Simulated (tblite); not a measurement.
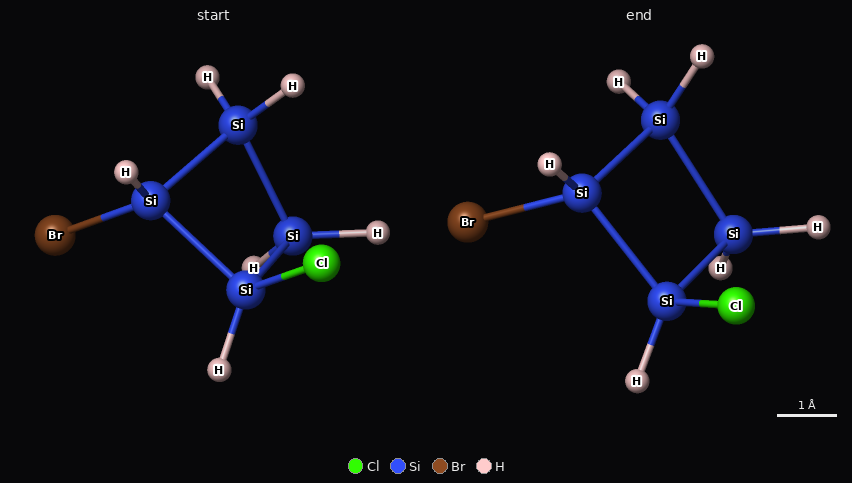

The structure of Si$_{4}$H$_{6}$BrCl before (left) and after (right) a relaxation, at one scale.

A ball-and-stick model, seen at a tilt.

Method: GFN2-xTB geometry optimisation, gas phase in tblite 0.8.0. 

What changed between the two?

Answer. Over 71 geometry steps the energy falls by 23.3 kcal/mol. The largest moves after the best rigid fit, 0.75 Å, are those of Cl and H atoms. Largest moves by element: Cl 0.75 Å, H 0.75 Å, Br 0.69 Å, Si 0.28 Å. Near-neighbour distances that change, for instance: Si–Si 3.060 → 3.367 Å, Si–Si 2.243 → 2.379 Å, Cl–Si 2.090 → 2.063 Å, Br–Si 2.251 → 2.276 Å. Among the angles between lasting bonds that change: Br–Si–H 116.5° → 98.1°, Cl–Si–H 117.2° → 103.2°, Si–Si–H 113.3° → 125.2°.

The GFN2-xTB geometry optimisation behind this (12 atoms in its input) took 1.4 s of wall time on one thread of Arm Neoverse N1, with a peak memory of 0.18 GiB. The host was shared with other jobs, which can slow a run.
